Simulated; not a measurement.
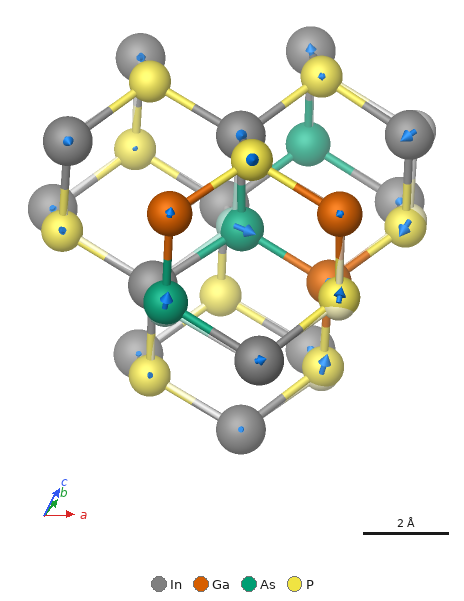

A relaxation of crystalline In$_{52}$Ga$_{12}$As$_{12}$P$_{52}$ (a generated structure, set up in P1). The starting structure is drawn faded, the final one solid; blue arrows show the displacements, 3 times their true length.

The picture is a ball-and-stick view of the atoms within 5.0 Å of the atom that moves most (axes of the cell of the calculation (origin shifted)), seen from a free direction.

Method: DFT, PBEsol, PAW, plane waves. Set-up: plane-wave cutoff 420 eV; k-point mesh 1 × 1 × 1; mesh shifted by (0.5, 0.5, 0.5); no spin polarisation; cell relaxed at fixed shape; force threshold 0.03 eV/Å; at most 80 steps.

### What happened in the run?

The energy falls by 34.7 meV per atom in 4 geometry steps. The largest force component goes from 1.6 to 0.022 eV/Å. Pressure: 0.60 GPa at the start and 0.01 GPa at the end. The largest moves relative to the cell, 0.21 Å, are those of As and P atoms. Largest moves by element: As 0.21 Å, P 0.20 Å, In 0.16 Å, Ga 0.11 Å. The drawn cell changes as follows: a = b = c 16.508 → 16.500 Å (0.0 %); the volume changes by −0.1 %. Some distances before and after: Ga–P 2.561 → 2.387 Å, As–Ga 2.597 → 2.451 Å, Ga–P 2.534 → 2.398 Å, Ga–P 2.498 → 2.367 Å. Bond angles that change, for instance: In–As–In 111.0° → 104.8°, P–Ga–P 108.9° → 114.3°, As–In–As 110.4° → 105.1°. The space group stays P1 (No. 1).

The run behind this (128 atoms in its input) took 17 s of wall time on one NVIDIA GB300 GPU, with 8 threads of Arm Neoverse V2. Command: `dft run in.yaml --threads 8 --pin off --max-ram 118750MiB --runs-dir r --events-out ev --progress --plain --backend cuda --devices 0,`. The host was shared, and the program was a development build.
